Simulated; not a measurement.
## Geometry relaxation, with input and output: ZrO

System: ZrO, SMILES [O][Zr].
Method: CCSD(T)/def2-TZVP, RHF, core potentials def2-TZVP.

The atoms were displaced at random from an optimised geometry. Figures and captions count atoms from 1; the log counts them from 0 in places.

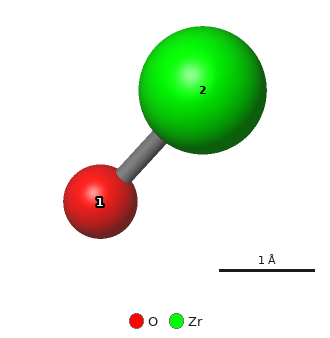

The input geometry (ball-and-stick view, seen at an oblique angle; atoms are numbered from 1 in the order of the input). Sticks mark near contacts. Bond lengths as drawn: O–Zr 1.70 Å.

**The input**
```yaml
crystal:
  periodic: [false, false, false]
  atoms:
    - {symbol: O, position_ang: [0.012997, 0.035627, 0.020596]}
    - {symbol: Zr, position_ang: [-0.069776, -0.088277, 1.712730]}
basis:
  gaussian:
    orbitals: def2-TZVP
correlation:
  method: ccsd_t
scf:
  omitted_lower_state_checks: [cluster_reference, increment]
relax:
  f_tol: 0.001
```

Run on 1 thread of AMD EPYC (Zen 5), 16 GiB of memory available, shared host.

Launched with:
```bash
dft run molecule.yaml --threads 1 --pin off --max-ram 3480MiB --events-out events.jsonl --progress --plain --runs-dir runs
```

**Output**
```
The last accepted step is kept in runs//last_step.txt (removed where the run ends without a failure and the disk answers)
Functional definition: HF
  name "HF"
  exchange = exact_x
  correlation = 0
these checks for a lower state are left out or cut short: cluster_reference, increment
597 factors; integrals over basis functions are off by at most 2.6e-4 eV
mean field evaluation 1: about -3294.4843 eV, gradient 6.4e1 eV
mean field evaluation 2: about -3294.4857 eV, gradient 6.4e1 eV
mean field evaluation 4: about -3303.0743 eV, gradient 3.6e0 eV
mean field evaluation 8: about -3303.1396 eV, gradient 1.1e-1 eV
mean field evaluation 16: about -3301.0562 eV, gradient 3.7e0 eV
mean field evaluation 32: about -3302.9766 eV, gradient 2.7e0 eV
mean field -3303.13969639 eV, -121.3881448937 hartree, gradient 1.4e-6 eV, S^2 0.000000; 3 other end points of the search recorded, 0 dependent functions left out; unrestricted orbitals would lower it
1 core orbitals not correlated: weight in the atoms' cores, before any rotation towards them, 1.000 or more for the frozen orbitals, at most 0.000 for the correlated occupied ones
reference -3303.13969639 eV, -121.3881448937 hartree; 9, 9 occupied and 61, 61 virtual orbitals, 597 factors
second order -15.04308089 eV of doubles, -0.00000000 eV of singles
cycle   1  -13.50056907 eV  change     1.5e0 eV  update   2.0e-1
cycle   2  -14.25334764 eV  change   -7.5e-1 eV  update   1.3e-1
cycle   3  -14.45163926 eV  change   -2.0e-1 eV  update   3.6e-2
cycle   4  -14.42052099 eV  change    3.1e-2 eV  update   1.4e-2
cycle   5  -14.41759751 eV  change    2.9e-3 eV  update   4.8e-3
cycle   6  -14.42033576 eV  change   -2.7e-3 eV  update   2.5e-3
cycle   7  -14.41944218 eV  change    8.9e-4 eV  update   1.1e-3
cycle   8  -14.41956074 eV  change   -1.2e-4 eV  update   5.0e-4
cycle   9  -14.41974941 eV  change   -1.9e-4 eV  update   1.9e-4
cycle  10  -14.41966743 eV  change    8.2e-5 eV  update   6.6e-5
cycle  11  -14.41962312 eV  change    4.4e-5 eV  update   2.9e-5
cycle  12  -14.41964229 eV  change   -1.9e-5 eV  update   1.0e-5
cycle  13  -14.41965229 eV  change   -1.0e-5 eV  update   4.9e-6
cycle  14  -14.41964744 eV  change    4.8e-6 eV  update   2.0e-6
cycle  15  -14.41965224 eV  change   -4.8e-6 eV  update   8.5e-7
perturbative correction -0.83186033 eV, -0.0305703032 hartree
the calculation of the forces begins
relax step   1: F+E_penalty+E_count = -3318.39120895 eV  Δ(F+E_penalty+E_count) = +0.000e0 eV  max|allowed force component| = 1.599e0 eV/Å  Δτ_max = 0.0000 Å  (162 SCF iters, accepted)
these checks for a lower state are left out or cut short: starts, cluster_reference, orbital_swaps, neighbouring_geometries, increment
597 factors; integrals over basis functions are off by at most 2.9e-4 eV
mean field -3303.10607466 eV, -121.3869093180 hartree, gradient 1.9e-6 eV, S^2 0.000000; 0 other end points of the search recorded, 0 dependent functions left out; unrestricted orbitals would lower it
1 core orbitals not correlated: weight in the atoms' cores, before any rotation towards them, 1.000 or more for the frozen orbitals, at most 0.000 for the correlated occupied ones
reference -3303.10607466 eV, -121.3869093180 hartree; 9, 9 occupied and 61, 61 virtual orbitals, 597 factors
second order -15.10300628 eV of doubles, -0.00000000 eV of singles
cycle   1  -13.49469641 eV  change     1.6e0 eV  update   2.1e-1
cycle   2  -14.28132134 eV  change   -7.9e-1 eV  update   1.4e-1
cycle   3  -14.48630777 eV  change   -2.0e-1 eV  update   3.8e-2
cycle   4  -14.45520913 eV  change    3.1e-2 eV  update   1.5e-2
cycle   5  -14.45219740 eV  change    3.0e-3 eV  update   5.1e-3
cycle   6  -14.45546732 eV  change   -3.3e-3 eV  update   2.6e-3
cycle   7  -14.45442891 eV  change    1.0e-3 eV  update   1.2e-3
cycle   8  -14.45453450 eV  change   -1.1e-4 eV  update   5.4e-4
cycle   9  -14.45477329 eV  change   -2.4e-4 eV  update   2.2e-4
cycle  10  -14.45467899 eV  change    9.4e-5 eV  update   7.8e-5
cycle  11  -14.45462306 eV  change    5.6e-5 eV  update   3.5e-5
cycle  12  -14.45464063 eV  change   -1.8e-5 eV  update   1.3e-5
cycle  13  -14.45465533 eV  change   -1.5e-5 eV  update   5.7e-6
cycle  14  -14.45464827 eV  change    7.1e-6 eV  update   2.5e-6
cycle  15  -14.45465404 eV  change   -5.8e-6 eV  update   1.1e-6
perturbative correction -0.85413271 eV, -0.0313887981 hartree
the calculation of the forces begins
relax step   2: F+E_penalty+E_count = -3318.41486140 eV  Δ(F+E_penalty+E_count) = -2.365e-2 eV  max|allowed force component| = 2.534e-1 eV/Å  Δτ_max = 0.0129 Å  (39 SCF iters, accepted)
these checks for a lower state are left out or cut short: starts, cluster_reference, orbital_swaps, neighbouring_geometries, increment
597 factors; integrals over basis functions are off by at most 3.0e-4 eV
mean field -3303.09535545 eV, -121.3865153942 hartree, gradient 2.5e-6 eV, S^2 0.000000; 0 other end points of the search recorded, 0 dependent functions left out; unrestricted orbitals would lower it
1 core orbitals not correlated: weight in the atoms' cores, before any rotation towards them, 1.000 or more for the frozen orbitals, at most 0.000 for the correlated occupied ones
reference -3303.09535545 eV, -121.3865153942 hartree; 9, 9 occupied and 61, 61 virtual orbitals, 597 factors
second order -15.11488101 eV of doubles, -0.00000000 eV of singles
cycle   1  -13.49328068 eV  change     1.6e0 eV  update   2.2e-1
cycle   2  -14.28686135 eV  change   -7.9e-1 eV  update   1.5e-1
cycle   3  -14.49312730 eV  change   -2.1e-1 eV  update   3.8e-2
cycle   4  -14.46206292 eV  change    3.1e-2 eV  update   1.5e-2
cycle   5  -14.45901969 eV  change    3.0e-3 eV  update   5.1e-3
cycle   6  -14.46240401 eV  change   -3.4e-3 eV  update   2.7e-3
cycle   7  -14.46133575 eV  change    1.1e-3 eV  update   1.2e-3
cycle   8  -14.46143833 eV  change   -1.0e-4 eV  update   5.5e-4
cycle   9  -14.46168794 eV  change   -2.5e-4 eV  update   2.2e-4
cycle  10  -14.46159065 eV  change    9.7e-5 eV  update   8.1e-5
cycle  11  -14.46153293 eV  change    5.8e-5 eV  update   3.6e-5
cycle  12  -14.46154948 eV  change   -1.7e-5 eV  update   1.3e-5
cycle  13  -14.46156497 eV  change   -1.5e-5 eV  update   5.9e-6
cycle  14  -14.46155782 eV  change    7.2e-6 eV  update   2.6e-6
cycle  15  -14.46156361 eV  change   -5.8e-6 eV  update   1.1e-6
perturbative correction -0.85860572 eV, -0.0315531782 hartree
the calculation of the forces begins
relax step   3: F+E_penalty+E_count = -3318.41552478 eV  Δ(F+E_penalty+E_count) = -6.634e-4 eV  max|allowed force component| = 7.155e-3 eV/Å  Δτ_max = 0.0025 Å  (41 SCF iters, accepted)
these checks for a lower state are left out or cut short: starts, cluster_reference, orbital_swaps, neighbouring_geometries, increment
597 factors; integrals over basis functions are off by at most 3.0e-4 eV
mean field evaluation 64: about -3303.0935 eV, gradient 3.8e-2 eV
mean field -3303.09497994 eV, -121.3865015947 hartree, gradient 6.4e-6 eV, S^2 0.000000; 0 other end points of the search recorded, 0 dependent functions left out; unrestricted orbitals would lower it
1 core orbitals not correlated: weight in the atoms' cores, before any rotation towards them, 1.000 or more for the frozen orbitals, at most 0.000 for the correlated occupied ones
reference -3303.09497994 eV, -121.3865015947 hartree; 9, 9 occupied and 61, 61 virtual orbitals, 597 factors
second order -15.11527325 eV of doubles, -0.00000000 eV of singles
cycle   1  -13.49323224 eV  change     1.6e0 eV  update   2.2e-1
cycle   2  -14.28704424 eV  change   -7.9e-1 eV  update   1.5e-1
cycle   3  -14.49335266 eV  change   -2.1e-1 eV  update   3.8e-2
cycle   4  -14.46228901 eV  change    3.1e-2 eV  update   1.5e-2
cycle   5  -14.45924452 eV  change    3.0e-3 eV  update   5.1e-3
cycle   6  -14.46263209 eV  change   -3.4e-3 eV  update   2.7e-3
cycle   7  -14.46156426 eV  change    1.1e-3 eV  update   1.2e-3
cycle   8  -14.46166526 eV  change   -1.0e-4 eV  update   5.5e-4
cycle   9  -14.46191535 eV  change   -2.5e-4 eV  update   2.2e-4
cycle  10  -14.46181899 eV  change    9.6e-5 eV  update   8.1e-5
cycle  11  -14.46176050 eV  change    5.8e-5 eV  update   3.6e-5
cycle  12  -14.46177717 eV  change   -1.7e-5 eV  update   1.3e-5
cycle  13  -14.46179288 eV  change   -1.6e-5 eV  update   5.9e-6
cycle  14  -14.46178576 eV  change    7.1e-6 eV  update   2.6e-6
cycle  15  -14.46179168 eV  change   -5.9e-6 eV  update   1.1e-6
perturbative correction -0.85875371 eV, -0.0315586167 hartree
the calculation of the forces begins
relax step   4: F+E_penalty+E_count = -3318.41552533 eV  Δ(F+E_penalty+E_count) = -5.519e-7 eV  max|allowed force component| = 8.676e-4 eV/Å  Δτ_max = 0.0001 Å  (27 SCF iters, accepted)
these checks for a lower state are left out or cut short: cluster_reference, increment
597 factors; integrals over basis functions are off by at most 3.0e-4 eV
mean field evaluation 96: about -3301.1994 eV, gradient 6.9e-3 eV
mean field -3303.09497994 eV, -121.3865015947 hartree, gradient 6.4e-6 eV, S^2 0.000000; 4 other end points of the search recorded, 0 dependent functions left out; unrestricted orbitals would lower it
1 core orbitals not correlated: weight in the atoms' cores, before any rotation towards them, 1.000 or more for the frozen orbitals, at most 0.000 for the correlated occupied ones
reference -3303.09497994 eV, -121.3865015947 hartree; 9, 9 occupied and 61, 61 virtual orbitals, 597 factors
second order -15.11527325 eV of doubles, -0.00000000 eV of singles
cycle   1  -13.49323224 eV  change     1.6e0 eV  update   2.2e-1
cycle   2  -14.28704424 eV  change   -7.9e-1 eV  update   1.5e-1
cycle   3  -14.49335266 eV  change   -2.1e-1 eV  update   3.8e-2
cycle   4  -14.46228901 eV  change    3.1e-2 eV  update   1.5e-2
cycle   5  -14.45924452 eV  change    3.0e-3 eV  update   5.1e-3
cycle   6  -14.46263209 eV  change   -3.4e-3 eV  update   2.7e-3
cycle   7  -14.46156427 eV  change    1.1e-3 eV  update   1.2e-3
cycle   8  -14.46166525 eV  change   -1.0e-4 eV  update   5.5e-4
cycle   9  -14.46191536 eV  change   -2.5e-4 eV  update   2.2e-4
cycle  10  -14.46181901 eV  change    9.6e-5 eV  update   8.1e-5
cycle  11  -14.46176049 eV  change    5.9e-5 eV  update   3.6e-5
cycle  12  -14.46177711 eV  change   -1.7e-5 eV  update   1.3e-5
cycle  13  -14.46179286 eV  change   -1.6e-5 eV  update   5.9e-6
cycle  14  -14.46178568 eV  change    7.2e-6 eV  update   2.6e-6
cycle  15  -14.46179171 eV  change   -6.0e-6 eV  update   1.1e-6
```

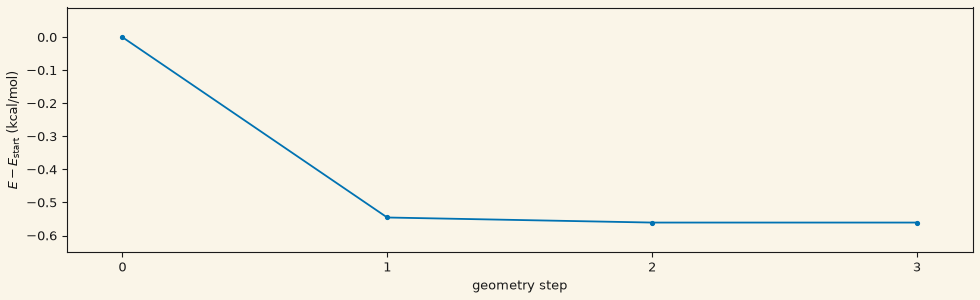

Progress of the relaxation, step by step (the first geometry is step 0 here and step 1 in the log).

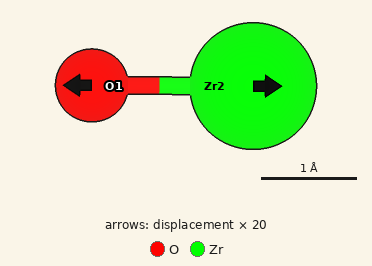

The starting structure with the displacements as black arrows, magnified 20 times (ball-and-stick view, seen on its broad side). The two geometries are laid on each other by the best rigid fit. The largest moves after the best rigid fit, 0.016 Å, are those of O1 and Zr2. By element the largest moves are Zr 0.016 Å, O 0.016 Å. Among the contacts that change: O1–Zr2 1.699 → 1.730 Å. Over 3 geometry steps the energy falls by 0.56 kcal/mol. The largest force component goes from 1.6 to 0.00087 eV/Å. (Atoms are counted from 1 in the order of the input.)

```
perturbative correction -0.85875373 eV, -0.0315586174 hartree
the calculation of the forces begins
Total energy: -3318.41552537 eV, -121.9495212547 hartree
Atom 0 at     0.013754     0.036760     0.005121 Å, force    -0.000042    -0.000063     0.000867 eV/Å
Atom 1 at    -0.070533    -0.089410     1.728205 Å, force     0.000042     0.000064    -0.000867 eV/Å
Dipole moment:    -0.025856    -0.038704     0.528579 e Å
Checks for a lower state left out: cluster_reference, increment
```

**Trajectory as extended XYZ (Å, eV, eV/Å), 4 frames, from step=1 to step=4**
```
2
Properties=species:S:1:pos:R:3:forces:R:3 step=1 energy=-3318.39121
O     0.0130    0.0356    0.0206    0.0782   0.1171  -1.5993
Zr   -0.0698   -0.0883    1.7127   -0.0782  -0.1171   1.5993
2
Properties=species:S:1:pos:R:3:forces:R:3 step=2 energy=-3318.41486
O     0.0136    0.0366    0.0077    0.0124   0.0186  -0.2534
Zr   -0.0704   -0.0892    1.7256   -0.0124  -0.0186   0.2534
2
Properties=species:S:1:pos:R:3:forces:R:3 step=3 energy=-3318.41552
O     0.0138    0.0368    0.0052    0.0003   0.0005  -0.0072
Zr   -0.0705   -0.0894    1.7281   -0.0003  -0.0005   0.0072
2
Properties=species:S:1:pos:R:3:forces:R:3 step=4 energy=-3318.41552
O     0.0138    0.0368    0.0051    0.0000  -0.0001   0.0009
Zr   -0.0705   -0.0894    1.7282    0.0000   0.0001  -0.0009
```

**Key numbers**

- outcome: converged
- total energy: −121.949521 hartree
- SCF energy: −121.386502 hartree
- MP2 energy: −121.941978 hartree
- CCSD energy: −121.917963 hartree
- correlation energy: −0.563020 hartree
- (T) correction: −0.031559 hartree
- basis functions: 71
- largest force: 0.001 eV/Å
- T1 diagnostic: 0.027
- SCF solution under orbital rotations: stable within restricted orbitals
- wall time: 21 s
- peak memory: 0.28 GiB
